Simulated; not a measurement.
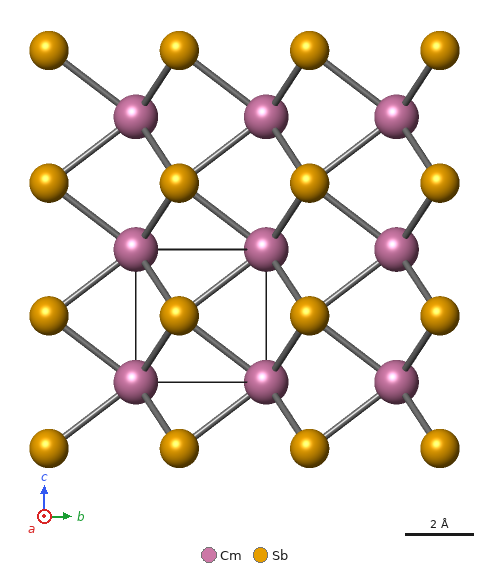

Starting structure of a crystal of CmSb (built on the WC type) (coarse preliminary run). A ball-and-stick model of the cell of the calculation, repeated 1 × 2 × 2 with one cell outlined, seen along the a axis.

Case: volume 33.656 Å^3/atom.

The calculation used an electronic-structure code, DFT PBE, scalar-relativistic, plane waves, PAW.

Input
```yaml
crystal:
  lattice:
    - [4.4509142195, 0.0, 0.0]
    - [-2.2254571097, 3.8546047842, 0.0]
    - [0.0, 0.0, 3.923402266]
  atoms:
    - { symbol: Cm, position: [0.0, 0.0, 0.0], spin: 7.5 }
    - { symbol: Sb, position: [0.6666666667, 0.3333333333, 0.5] }
basis:
  ecutwfc: 420
  ecutrho_ratio: 4
kpoints:
  mp_grid: { grid: [6, 6, 4] }
hamiltonian:
  xc: pbe
scf:
  occupations: { method: gaussian, width: 0.05 }
output:
  forces: true
  stress: true
  eigenvalues: true
  populations: true
magnetization:
  spin_polarized: true
relax:
  f_tol: 0.01
  max_steps: 40
  cell: { stress_tol: 0.1, fix: [volume] }
```

Launched with:
```bash
dft run input.yaml --threads 2 --pin off --max-ram 2662MiB --backend cpu --events-out ev --progress --plain --runs-dir out
```

> What does the optimiser find from here?

No atom moves by more than 0.005 Å relative to the cell. The drawn cell changes at constant volume: a = b 4.451 → 4.440 Å (−0.2 %), c 3.923 → 3.942 Å (+0.5 %). The space group stays P-6m2 (No. 187). Over 1 accepted move (2 points after the start) the energy falls by 0.3 meV per atom. All forces vanish by symmetry, so only the cell relaxes. The pressure goes from −1.59 to −1.65 GPa. The SCF was repeated once at an unchanged geometry on a basis and grid sized afresh for the cell, which shifted the energy by less than 0.05 meV per atom at most. The run may lie on a higher electronic state than the lowest, so the end point isn't shown to be the ground-state structure. The run took of the order of 40 core-seconds on a shared host.

History of the run:

```tsv
step	E − E(0), meV/atom	pressure, GPa	note
0	0.00	-1.59	
1	-0.29	-1.65	
2	-0.30	-1.65	same geometry, new basis
```

Final geometry:

```xyz
2
Lattice="4.4402 0.0000 0.0000 -2.2201 3.8453 0.0000 0.0000 0.0000 3.9424" Properties=species:S:1:pos:R:3 pbc="T T T"
Cm    2.2201    3.8453    0.0000
Sb    2.2201    1.2818    1.9712
```

Limits of the set-up: the k-point mesh is coarse for a cell with partly filled bands.
